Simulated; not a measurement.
Run report: AlGa$_{2}$N$_{3}$, geometry relaxation

- system: AlGa$_{2}$N$_{3}$ (P-3m1, 6 atoms in the cell)
- method: DFT, PBE, paw_fr, spin-orbit coupling

The structure was made by a generator, so it may or may not be a known phase. The run did not end well.

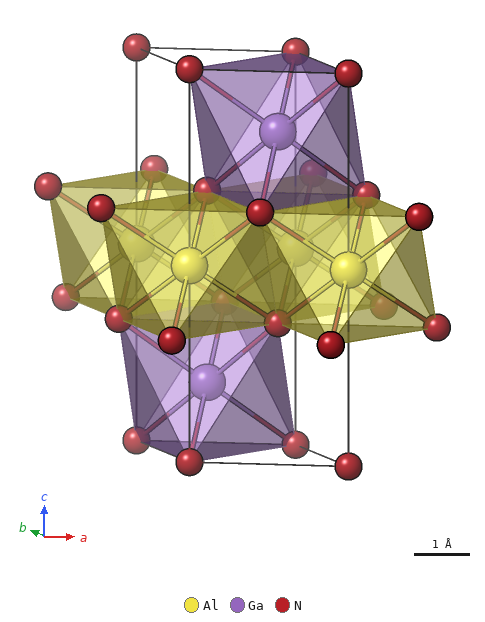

*The structure as given in the input (polyhedral view of the cell of the calculation, seen slightly off an axis; polyhedra are completed across the faces of the cell).*

### What the run reported

```csv
quantity,value
outcome,stopped at the time limit
space group (tolerance 0.01 Å),P-3m1 (164)
final cell,"a = 2.972 Å, b = 2.972 Å, c = 7.287 Å, α = 90.00°, β = 90.00°, γ = 120.00°"
hardware,"1 thread of Intel Xeon (Sapphire Rapids), 32 GiB of memory available, shared host"
wall time,1.7 min
peak memory,0.72 GiB
```

Settings chosen away from the usual ones: hamiltonian.pseudopotentials set to {"kind": "paw_fr"}; magnetization set to {"noncollinear": true, "spin_orbit": true}; scf.mixing.algorithm set to broyden; scf.mixing.beta set to 0.3; basis.xc_grid set to 3. The run was cut off by its time limit, so the output is incomplete.

### Input
```yaml
crystal:
  lattice:
    - [2.971715038, 0.0, 0.0]
    - [-1.485857519, 2.5735807157, 0.0]
    - [0.0, 0.0, 7.2846908997]
  atoms:
    - { symbol: Al, position: [0.0, 0.0, 0.5] }
    - { symbol: Ga, position: [0.3333333333, 0.6666666667, 0.1699740162] }
    - { symbol: Ga, position: [0.6666666667, 0.3333333333, 0.8300259838] }
    - { symbol: "N", position: [0.3333333333, 0.6666666667, 0.6574510475] }
    - { symbol: "N", position: [0.6666666667, 0.3333333333, 0.3425489525] }
    - { symbol: "N", position: [0.0, 0.0, 0.0] }
basis:
  ecutwfc: 420
  xc_grid: 3
kpoints:
  mp_grid: { grid: [12, 12, 4] }
hamiltonian:
  xc: pbe
  pseudopotentials: { kind: paw_fr }
scf:
  occupations: { method: gaussian, width: 0.02 }
  mixing: { algorithm: broyden, beta: 0.3 }
output:
  forces: true
  eigenvalues: true
  stress: true
relax:
  adjacent_minimum: "off"
  f_tol: 0.01
  max_steps: 80
  cell: { stress_tol: 0.05 }
magnetization:
  noncollinear: true
  spin_orbit: true
```

Run as:
```bash
dft run input.yaml --threads 1 --pin off --max-ram 2560MiB --backend cpu --events-out ev --progress --plain --runs-dir out
```

### The program's output
```
Engine: dft, x86_64-unknown-linux-gnu
Pseudopotentials: kind: paw_fr
Pseudopotential: Al, paw_fr, valence charge 3, recommended cutoff 420 eV (normal), Al.paw#standard-fr
Pseudopotential: Ga, paw_fr, valence charge 13, recommended cutoff 420 eV (normal), Ga.paw#standard-fr
Pseudopotential: N, paw_fr, valence charge 5, recommended cutoff 420 eV (normal), N.paw#standard-fr
Functional definition: PBE
  parameter kappa = 0.804
  parameter beta = 0.06672455060314922
  exchange = pbe_x(kappa = kappa, mu = beta*pi^2/3)
  correlation = pbe_c(beta = beta)
non-collinear run that drives no moment, with spin-orbit: no starting moment large enough to seed its density (crystal.atoms[].spin), no starting occupations that ask for one, no magnetisation constraint and no magnetic field, so the semilocal B_xc is pinned to zero
Crystal: 6 atoms, lattice volume = 55.713 Å³
Basis set: ecut = 420 eV, 1057 PW (Γ), exchange–correlation on 60×60×150 points (27 copies of the dense FFT grid, shifted against one another)
Bands: 56, of which v1, the nominal top of the filled ones, is band 44 counted from 1 (43 counted from 0)
Symmetry: 12 space group operations + 12 with time reversal
Magnetic group: BNS 164.86 (UNI 1316), of the structure as read, at distance tolerance 3.8e-5 Å
k-points: 69 of 576
Projection manifold: j_resolved (fully-relativistic pseudo-atomic orbitals)
Non-local potential: Al, projectors of the file, l = 0: 2, l = 1: 4, l = 2: 2
Non-local potential: Ga, projectors of the file, l = 0: 2, l = 1: 4, l = 2: 6, l = 3: 2
Non-local potential: N, projectors of the file, l = 0: 2, l = 1: 4, l = 2: 2
PAW form: soft (Blöchl's): semilocal exchange-correlation on the pseudo side does not see the compensation charge
PAW one-centre angular grid: Al, 110 points (default); XC on 64 Gauss nodes
PAW one-centre angular grid: Ga, 590 points (default); XC on 64 Gauss nodes
PAW one-centre angular grid: N, 110 points (default); XC on 64 Gauss nodes
Initial density: superposition of atomic densities (chi_scale 0.1, normalization cell, long waves kept (reshape's long-wave potential 0.48 eV rms))
Initial wavefunctions: pseudopotential atomic-orbital guess
Functional: x = pbe(κ = 0.804, μ = 0.2195149727645171), c = pbe(β = 0.06672455060314922)
SCF iter   1: F=—  HF=-9259.787442 eV  |F-HF|=—  |Δ(HF+E_count)|=         —  Δρ=1.16e-1  dr2=6.46e0  dr2_m=0.00e0 (ungated)  ethr=3.10e-3  |M|=0.00e0 ∫|m|=0.00e0 μB  |m|>n=0.0e0 m-floor=0.0e0 τ_xc=0.0e0  β_m=0.30  ⟨swp⟩=6.3  Hψ=8371  notcnv=0  defer=60
preconditioner: auto → Resta (q_TF=auto, 2.623 Å⁻¹)  ε∞=4.8  [insulator: Δε(μ)=2.727 eV  Ē_g=17.018 eV  σ=0.020 eV  W_gap=1.00  n_scr=24 (ndim 8)  ℏωp=33.0 eV  f_vac=0.000  D(μ)=0.00/eV (n_scr^D=0)  ε∞_Penn≈4.8]
spin=Noncollinear: Resta preconditioning applied to the charge; magnetization (m_x, m_y, m_z) channels mix plain (no charge-response kernel on spin).
SCF iter   2: F=—  HF=-9258.444690 eV  |F-HF|=—  |Δ(HF+E_count)|=    1.34e0  Δρ=6.83e-2  dr2=1.97e0  dr2_m=0.00e0 (ungated)  ethr=3.10e-3  |M|=0.00e0 ∫|m|=0.00e0 μB  |m|>n=0.0e0 m-floor=0.0e0 τ_xc=0.0e0  β_m=0.30  ⟨swp⟩=2.1  Hψ=3091  notcnv=0  defer=446  κ⁻¹=1.0e0(r=1)
SCF iter   3: F=—  HF=-9257.931259 eV  |F-HF|=—  |Δ(HF+E_count)|=   5.13e-1  Δρ=3.02e-2  dr2=2.36e-1  dr2_m=0.00e0 (ungated)  ethr=3.10e-3  |M|=0.00e0 ∫|m|=0.00e0 μB  |m|>n=0.0e0 m-floor=0.0e0 τ_xc=0.0e0  β_m=0.30  ⟨swp⟩=2.2  Hψ=2709  notcnv=0  defer=446  κ⁻¹=7.6e-3(r=2)
SCF iter   4: F=—  HF=-9257.877001 eV  |F-HF|=—  |Δ(HF+E_count)|=   5.43e-2  Δρ=4.60e-3  dr2=5.50e-3  dr2_m=0.00e0 (ungated)  ethr=5.37e-4  |M|=0.00e0 ∫|m|=0.00e0 μB  |m|>n=0.0e0 m-floor=0.0e0 τ_xc=0.0e0  β_m=0.30  ⟨swp⟩=2.1  Hψ=2478  notcnv=0  defer=444  κ⁻¹=3.6e-5(r=3)
SCF iter   5: F=—  HF=-9257.879861 eV  |F-HF|=—  |Δ(HF+E_count)|=   2.86e-3  Δρ=3.48e-3  dr2=2.40e-3  dr2_m=0.00e0 (ungated)  ethr=1.25e-5  |M|=0.00e0 ∫|m|=0.00e0 μB  |m|>n=0.0e0 m-floor=0.0e0 τ_xc=0.0e0  β_m=0.30  ⟨swp⟩=2.0  Hψ=3420  notcnv=0  defer=444  κ⁻¹=1.2e-5(r=4)
SCF iter   6: F=—  HF=-9257.879032 eV  |F-HF|=—  |Δ(HF+E_count)|=   8.28e-4  Δρ=4.46e-4  dr2=4.95e-5  dr2_m=0.00e0 (ungated)  ethr=5.45e-6  |M|=0.00e0 ∫|m|=0.00e0 μB  |m|>n=0.0e0 m-floor=0.0e0 τ_xc=0.0e0  β_m=0.30  ⟨swp⟩=2.1  Hψ=2410  notcnv=0  defer=444  κ⁻¹=9.6e-6(r=5)
SCF iter   7: F=—  HF=-9257.878954 eV  |F-HF|=—  |Δ(HF+E_count)|=   7.88e-5  Δρ=1.89e-4  dr2=6.83e-6  dr2_m=0.00e0 (ungated)  ethr=1.12e-7  |M|=0.00e0 ∫|m|=0.00e0 μB  |m|>n=0.0e0 m-floor=0.0e0 τ_xc=0.0e0  β_m=0.30  ⟨swp⟩=2.0  Hψ=3234  notcnv=0  defer=444  κ⁻¹=1.4e-7(r=6)
SCF iter   8: F=—  HF=-9257.878986 eV  |F-HF|=—  |Δ(HF+E_count)|=   3.23e-5  Δρ=1.86e-4  dr2=6.45e-6  dr2_m=0.00e0 (ungated)  ethr=1.55e-8  |M|=0.00e0 ∫|m|=0.00e0 μB  |m|>n=0.0e0 m-floor=0.0e0 τ_xc=0.0e0  β_m=0.30  ⟨swp⟩=2.0  Hψ=3228  notcnv=0  defer=444  κ⁻¹=6.0e-8(r=7)
SCF iter   9: F=—  HF=-9257.878985 eV  |F-HF|=—  |Δ(HF+E_count)|=   1.24e-6  Δρ=3.63e-5  dr2=3.71e-7  dr2_m=0.00e0 (ungated)  ethr=1.47e-8  |M|=0.00e0 ∫|m|=0.00e0 μB  |m|>n=0.0e0 m-floor=0.0e0 τ_xc=0.0e0  β_m=0.30  ⟨swp⟩=2.0  Hψ=3229  notcnv=0  defer=444  κ⁻¹=3.8e-9(r=8)
SCF iter  10: F=—  HF=-9257.878984 eV  |F-HF|=—  |Δ(HF+E_count)|=   4.19e-7  Δρ=2.00e-5  dr2=1.13e-7  dr2_m=0.00e0 (ungated)  ethr=2.27e-10  |M|=0.00e0 ∫|m|=0.00e0 μB  |m|>n=0.0e0 m-floor=0.0e0 τ_xc=0.0e0  β_m=0.30  ⟨swp⟩=12.3  Hψ=9519  notcnv=0  κ⁻¹=4.5e-10(r=8)
SCF iter  11: F=-9257.878984 eV  HF=-9257.878984 eV  |F-HF|=4.53e-9  |Δ(HF+E_count)|=   5.66e-8  Δρ=4.47e-6  dr2=8.28e-9  dr2_m=0.00e0 (ungated)  ethr=2.27e-10  |M|=0.00e0 ∫|m|=0.00e0 μB  |m|>n=0.0e0 m-floor=0.0e0 τ_xc=0.0e0  ⟨swp⟩=5.0  Hψ=7636  notcnv=0
SCF 1 converged in 11 iterations: F = -9257.878984 eV  dr2 = 8.28e-9
  greatest PAW one-centre occupation: 0.997 electrons in one spin orbital (limit 2), on the Ga atom at site 2 (counted from 0), in its partial waves of l = 2
relax step   1: F+E_penalty+E_count = -9257.87898429 eV  Δ(F+E_penalty+E_count) = +0.000e0 eV  max|allowed force component| = 7.544e-3 eV/Å  Δτ_max = 0.0000 Å  P = +0.072 GPa  Ω = 55.713 Å³  (11 SCF iters, dr2 threshold 1.00e-7 eV, accepted)
Crystal: 6 atoms, lattice volume = 55.723 Å³
Projection manifold: j_resolved (fully-relativistic pseudo-atomic orbitals)
Initial density: handed on by an earlier stage of this run
Initial wavefunctions: those handed on with the density
iter 1 solved again at ethr=4.22e-9 eV; its pass at ethr=3.10e-3 eV (dr2=1.85e-6 eV) is discarded
SCF iter   1: F=—  HF=-9257.878950 eV  |F-HF|=—  |Δ(HF+E_count)|=         —  Δρ=8.01e-5  dr2=2.01e-6  dr2_m=0.00e0 (ungated)  ethr=4.22e-9  |M|=0.00e0 ∫|m|=0.00e0 μB  |m|>n=0.0e0 m-floor=0.0e0 τ_xc=0.0e0  β_m=0.30  ⟨swp⟩=2.2  Hψ=7249  notcnv=0
preconditioner: auto → Resta (q_TF=auto, 2.623 Å⁻¹)  ε∞=5.0  [insulator: Δε(μ)=1.491 eV  Ē_g=16.597 eV  σ=0.020 eV  W_gap=1.00  n_scr=24 (ndim 8)  ℏωp=33.0 eV  f_vac=0.000  D(μ)=0.00/eV (n_scr^D=0)  ε∞_Penn≈5.0]
spin=Noncollinear: Resta preconditioning applied to the charge; magnetization (m_x, m_y, m_z) channels mix plain (no charge-response kernel on spin).
SCF iter   2: F=—  HF=-9257.878950 eV  |F-HF|=—  |Δ(HF+E_count)|=   3.53e-7  Δρ=5.33e-5  dr2=8.30e-7  dr2_m=0.00e0 (ungated)  ethr=4.22e-9  |M|=0.00e0 ∫|m|=0.00e0 μB  |m|>n=0.0e0 m-floor=0.0e0 τ_xc=0.0e0  β_m=0.30  ⟨swp⟩=1.0  Hψ=1932  notcnv=0  κ⁻¹=1.0e0(r=1)
SCF iter   3: F=—  HF=-9257.878949 eV  |F-HF|=—  |Δ(HF+E_count)|=   2.14e-7  Δρ=1.70e-5  dr2=1.03e-7  dr2_m=0.00e0 (ungated)  ethr=1.89e-9  |M|=0.00e0 ∫|m|=0.00e0 μB  |m|>n=0.0e0 m-floor=0.0e0 τ_xc=0.0e0  β_m=0.30  ⟨swp⟩=2.3  Hψ=2753  notcnv=0  κ⁻¹=1.1e-2(r=2)
SCF iter   4: F=-9257.878949 eV  HF=-9257.878949 eV  |F-HF|=4.47e-9  |Δ(HF+E_count)|=   1.95e-8  Δρ=4.33e-6  dr2=9.94e-9  dr2_m=0.00e0 (ungated)  ethr=8.19e-11  |M|=0.00e0 ∫|m|=0.00e0 μB  |m|>n=0.0e0 m-floor=0.0e0 τ_xc=0.0e0  ⟨swp⟩=5.9  Hψ=6866  notcnv=0
SCF 2 converged in 4 iterations: F = -9257.878949 eV  dr2 = 9.94e-9
  greatest PAW one-centre occupation: 0.997 electrons in one spin orbital (limit 2), on the Ga atom at site 1 (counted from 0), in its partial waves of l = 2
relax step   2: F+E_penalty+E_count = -9257.87894933 eV  Δ(F+E_penalty+E_count) = +3.496e-5 eV  max|allowed force component| = 1.728e-3 eV/Å  Δτ_max = 0.0002 Å  P = +0.029 GPa  Ω = 55.723 Å³  energy of the carried Pulay correction = -3.944e-5 eV  (4 SCF iters, dr2 threshold 3.60e-8 eV, accepted)
```

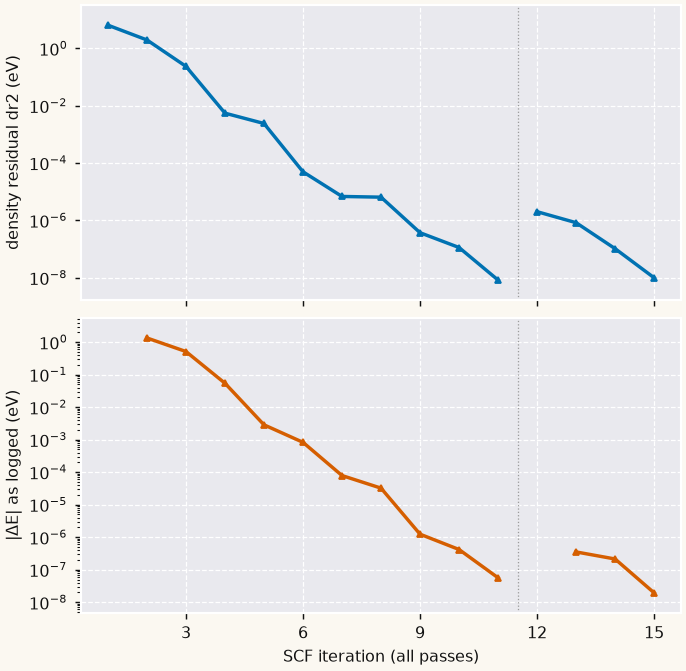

*Convergence of the self-consistent field: density residual dr2 and size of the energy change against the SCF iteration. The dotted lines part the SCF passes of the relaxation: geometry steps, rejected trials and re-solves on a re-selected basis.*

The passes take 11 and 4 iterations.

```
Step cancelled. What follows is not a result of the run: it is the report of the last solve that finished, which converged after 4 SCF iterations.
Magnetization: |M| = 0.0000 μB,  M = (+0.0000, +0.0000, +0.0000) μB
Absolute magnetization: 0.0000 μB (∫|m|)
  site 0: m = (+0.0000, +0.0000, +0.0000) μB, |m| = 0.0000 μB  (R = 0.85 Å)
  site 1: m = (+0.0000, +0.0000, +0.0000) μB, |m| = 0.0000 μB  (R = 0.87 Å)
  site 2: m = (+0.0000, +0.0000, +0.0000) μB, |m| = 0.0000 μB  (R = 0.87 Å)
  site 3: m = (+0.0000, +0.0000, +0.0000) μB, |m| = 0.0000 μB  (R = 0.85 Å)
  site 4: m = (+0.0000, +0.0000, +0.0000) μB, |m| = 0.0000 μB  (R = 0.85 Å)
  site 5: m = (+0.0000, +0.0000, +0.0000) μB, |m| = 0.0000 μB  (R = 0.87 Å)
Free energy (F): -9257.878949 eV
Harris-Foulkes:  -9257.878949 eV  (|F-HF|=4.47e-9)
Internal energy: -9257.878949 eV  (E = F + TS)
E sigma→0 (E₀):  -9257.878949 eV
Fermi energy:    12.859877 eV
--- Per-component energies (eV) ---
  E_band       = 108.322677
  E_kinetic    = 655.541383
  E_local      = -4299.909546  (includes V_loc(G=0)·N_el)
  E_nonlocal   = 1008.691152
  E_hartree    = 2015.748163
  E_xc         = -359.102959
  E_vxc        = -376.494406  (∫ρ·V_xc dr)
  E_paw        = -4843.219453  (= ΣΔE_a)
  E_vpaw       = -911.002452  (= ΣTr[D̂ρ^β])
  E_aug_tail   = -0.000181  (compensation charges beyond the density's cutoff)
  E_ewald      = -3435.627509
  E_smearing   = -0.000000  (= −TS)
  E_closure    = 0.000000  (closes the sum)
  Σ components = -9257.878949   (vs F -9257.878949, Δ=0.00e0)
--- Forces (eV/Å), atoms counted from 1 ---
  atom   1  Al     0.00000000     0.00000000     0.00000000
  atom   2  Ga     0.00000000    -0.00000000     0.00053415
  atom   3  Ga    -0.00000000     0.00000000    -0.00053415
  atom   4  N      0.00000000     0.00000000     0.00172788
  atom   5  N     -0.00000000    -0.00000000    -0.00172788
  atom   6  N     -0.00000000     0.00000000     0.00000000
  max |Σ_I F_I| component: 1.73e-17 eV/Å
--- Stress (GPa, compression-positive) ---
       -0.531718      -0.000000       0.000000
       -0.000000      -0.531718      -0.000000
        0.000000      -0.000000      -0.631458
  P = ⅓ Tr σ = -0.5650 GPa (-5.650 kbar)
--- Band table (eV; the first three rows and the last of 69) ---
  k-point 0: bands = ["-4.9574", "-4.9574", "-3.0664", "-3.0664", "-3.0085", "-3.0085", "-2.1643", "-2.1643", "-2.1117", "-2.1117", "-2.0888", "-2.0888", "-2.0826", "-2.0826", "-1.7640", "-1.7640", "-1.6772", "-1.6772", "-1.6415", "-1.6415", "-1.5943", "-1.5943", "-1.5929", "-1.5929", "-1.5513", "-1.5513", "5.7226", "5.7226", "6.0332", "6.0332", "11.3590", "11.3590", "11.3722", "11.3722", "11.8054", "11.8054", "11.8472", "11.8472", "11.8573", "11.8573", "12.0545", "12.0545", "12.0575", "12.0575", "15.0156", "15.0156", "17.4547", "17.4547", "17.5814", "17.5814", "21.3186", "21.3186", "22.2030", "22.2030", "22.4114", "22.4114"]
  k-point 1: bands = ["-4.8238", "-4.8238", "-3.8062", "-3.8062", "-2.3195", "-2.3195", "-2.1645", "-2.1645", "-2.1116", "-2.1116", "-2.0845", "-2.0845", "-2.0618", "-2.0618", "-1.7661", "-1.7661", "-1.6771", "-1.6771", "-1.6413", "-1.6413", "-1.5985", "-1.5985", "-1.5925", "-1.5925", "-1.5516", "-1.5516", "4.5517", "4.5517", "7.5713", "7.5713", "10.9845", "10.9845", "11.3508", "11.3508", "11.3663", "11.3663", "11.8645", "11.8645", "11.8876", "11.8876", "12.0280", "12.0280", "12.0336", "12.0336", "15.6647", "15.6647", "17.3001", "17.3001", "17.5128", "17.5128", "21.4539", "21.4539", "21.8082", "21.8082", "21.9858", "21.9858"]
  k-point 2: bands = ["-4.4717", "-4.4717", "-4.3849", "-4.3849", "-2.1647", "-2.1647", "-2.1405", "-2.1405", "-2.1115", "-2.1115", "-2.0842", "-2.0842", "-1.8804", "-1.8804", "-1.7789", "-1.7789", "-1.6770", "-1.6770", "-1.6401", "-1.6401", "-1.6104", "-1.6104", "-1.5921", "-1.5921", "-1.5520", "-1.5520", "4.0180", "4.0180", "9.3309", "9.3309", "9.3748", "9.3748", "11.3426", "11.3426", "11.3603", "11.3603", "11.9206", "11.9206", "11.9361", "11.9361", "11.9794", "11.9794", "11.9905", "11.9905", "16.4572", "16.4572", "17.0936", "17.0936", "17.2367", "17.2367", "21.6029", "21.6029", "21.7585", "21.7585", "21.7764", "21.7764"]
  k-point 68: bands = ["-3.0924", "-3.0924", "-2.6796", "-2.6796", "-2.6769", "-2.6769", "-2.1197", "-2.1197", "-1.8746", "-1.8746", "-1.8577", "-1.8577", "-1.8064", "-1.8064", "-1.6737", "-1.6737", "-1.5731", "-1.5731", "-1.5605", "-1.5605", "-0.2519", "-0.2519", "-0.2339", "-0.2339", "0.3435", "0.3435", "5.3298", "5.3298", "5.3367", "5.3367", "5.8771", "5.8771", "7.7875", "7.7875", "7.7994", "7.7994", "8.1767", "8.1767", "9.4959", "9.4959", "9.5060", "9.5060", "9.8145", "9.8145", "17.3240", "17.3240", "17.3366", "17.3366", "19.7894", "19.7894", "20.0481", "20.0481", "20.5624", "20.5624", "20.6193", "20.6193"]
End of that report.
Error: SIGTERM received: cancelled by the caller after 2 completed ionic steps
```

### Trajectory as extended XYZ (Å, eV, eV/Å), 2 frames, from step=1 to step=2
```
6
Lattice="2.9717 0.0000 0.0000 -1.4859 2.5736 0.0000 0.0000 0.0000 7.2847" Properties=species:S:1:pos:R:3:forces:R:3 step=1 energy=-9257.87898 pressure_GPa=0.07
Al    0.0000    0.0000    3.6423    0.0000   0.0000   0.0000
Ga    0.0000    1.7157    1.2382    0.0000   0.0000   0.0075
Ga    1.4859    0.8579    6.0465    0.0000   0.0000  -0.0075
N     0.0000    1.7157    4.7893    0.0000   0.0000   0.0050
N     1.4859    0.8579    2.4954    0.0000   0.0000  -0.0050
N     0.0000    0.0000    0.0000    0.0000   0.0000   0.0000
6
Lattice="2.9716 0.0000 0.0000 -1.4858 2.5734 0.0000 0.0000 0.0000 7.2868" Properties=species:S:1:pos:R:3:forces:R:3 step=2 energy=-9257.87895 pressure_GPa=0.03
Al    0.0000    0.0000    3.6434    0.0000   0.0000   0.0000
Ga    0.0000    1.7156    1.2388    0.0000   0.0000   0.0005
Ga    1.4858    0.8578    6.0481    0.0000   0.0000  -0.0005
N     0.0000    1.7156    4.7908    0.0000   0.0000   0.0017
N     1.4858    0.8578    2.4961    0.0000   0.0000  -0.0017
N     0.0000    0.0000    0.0000    0.0000   0.0000   0.0000
```
